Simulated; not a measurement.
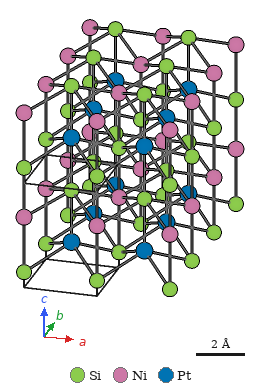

This is the input geometry for a relaxation of solid Si₂NiPt (a generated structure, set up in P4mm). Style: ball-and-stick. Shown: the cell of the calculation, repeated 2 × 3 × 2 with one cell outlined, from a free direction.

These are results of DFT PBE, scalar-relativistic, plane waves, PAW, not measurements.

Input
```yaml
crystal:
  lattice:
    - [3.2336901825, 0.0, 0.0]
    - [0.0, 3.2336901825, 0.0]
    - [0.0, 0.0, 4.8064476946]
  atoms:
    - { symbol: Si, position: [0.5, 0.5, 0.8369153069] }
    - { symbol: Si, position: [0.0, 0.0, 0.1474721358] }
    - { symbol: Ni, position: [0.0, 0.0, 0.6743329078] }
    - { symbol: Pt, position: [0.5, 0.5, 0.3412796495] }
basis:
  ecutwfc: 420
kpoints:
  mp_grid: { grid: [14, 14, 10] }
hamiltonian:
  xc: pbe
scf:
  occupations: { method: gaussian, width: 0.1 }
output:
  forces: true
  stress: true
  eigenvalues: true
relax:
  adjacent_minimum: "off"
  f_tol: 0.01
  max_steps: 30
  cell: { stress_tol: 0.1, fix: [volume] }
```

Command:
```bash
dft run input.yaml --threads 4 --pin off --max-ram 8192MiB --backend cpu --events-out ev --progress --plain --runs-dir out
```

Question: Where does the relaxation end?

Answer: Si2 moves most relative to the cell: 0.012 Å along −c. By element the largest moves are Si 0.012 Å, Pt 0.008 Å, Ni 0.003 Å. The drawn cell changes at constant volume: a = b 3.234 → 3.225 Å (−0.3 %), c 4.806 → 4.832 Å (+0.5 %). Some distances before and after: Si2–Ni3 2.532 → 2.555 Å, Si1–Pt4 2.424 → 2.439 Å, Si1–Pt4 (another image) 2.382 → 2.393 Å, Si2–Pt4 2.469 → 2.473 Å. The space group stays P4mm (No. 99). Over 4 accepted moves (6 points after the start) the energy falls by 0.9 meV per atom. Largest force component: 0.13 eV/Å at the start, 0.00055 eV/Å at the end. Pressure: 12.74 GPa at the start and 12.04 GPa at the end. The line search rejected the trial step at point 3 of the run, counted from 0. At 1 point the geometry stayed and the basis and grid were re-selected for the new cell (energy shift of less than 0.05 meV per atom at most each time).

Step by step:

```csv
step,"E − E(0), meV/atom","largest force component, eV/Å","pressure, GPa",note
0,0.00,0.1288,12.74,
1,-0.79,0.0345,12.20,
2,-0.85,0.0280,12.07,
3,-0.83,0.0493,12.06,rejected
4,-0.86,0.0110,12.06,
5,-0.87,0.0006,12.04,
6,-0.87,0.0006,12.04,"same geometry, new basis"
```

Final geometry:

```
Si Ni Pt
1.0
     3.22503    0.00000    0.00000
     0.00000    3.22503    0.00000
     0.00000    0.00000    4.83228
Si Ni Pt
2 1 1
Direct
  0.50000 0.50000 0.83830
  0.00000 0.00000 0.14499
  0.00000 0.00000 0.67371
  0.50000 0.50000 0.34300
```

Cost: the PBE fixed-volume relaxation behind this (4 atoms in its input) needed 80 s on 4 threads of Intel Xeon at 2.7 GHz, with a peak memory of 0.68 GiB. The host was shared, so the time is rough. The program was a development build.
